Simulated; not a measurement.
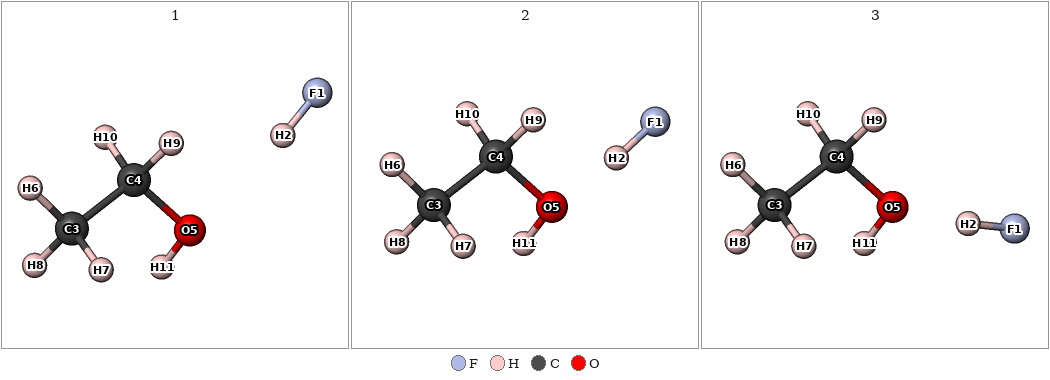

The pair FH···C₂H₆O. The turn is about an axis along (0.97, 0.22, 0.13) in the frame of the relaxed pair, normal to the line between the partners. Coordinates scanned: (1) distance O5···H2; (2) turn of F1, H2 about O5. The grid has 15 × 15 points. Points are written as (first, second). Energies: kJ/mol, counted from the lowest grid point. These are results of RKS SPW92 (LDA)/def2-SVPD, not measurements.

The numbered pictures are structures from this grid.

Rank them by energy, lowest first.

Answer. 2, at (1.502 Å, 0.0°): 0 kJ/mol; 3, at (1.590 Å, −42.9°): 22 kJ/mol; 1, at (2.387 Å, 8.6°): 44 kJ/mol.

The map, with the structures marked:

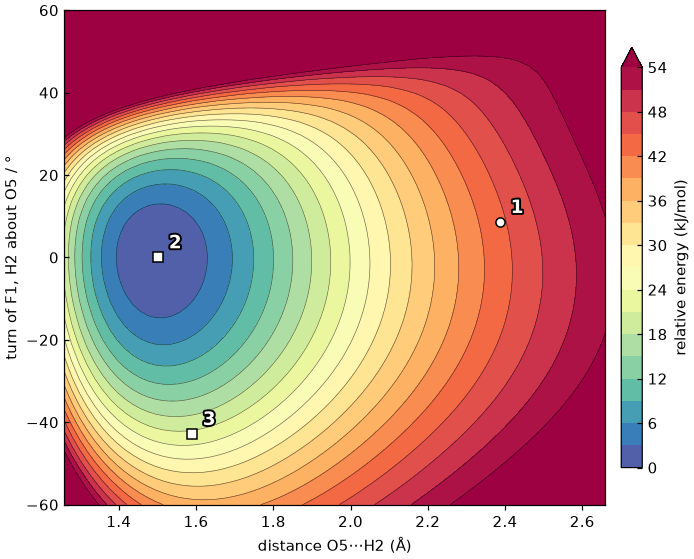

The picture shows filled contours, one colour for all values above the top of the scale. Between grid points the surface is interpolated.

Run time: a run of the calculation behind this (11 atoms in its input) took 9.1 min of wall time on one thread of AMD EPYC 7R43 (Zen 3). The host was shared, and the program was a development build.
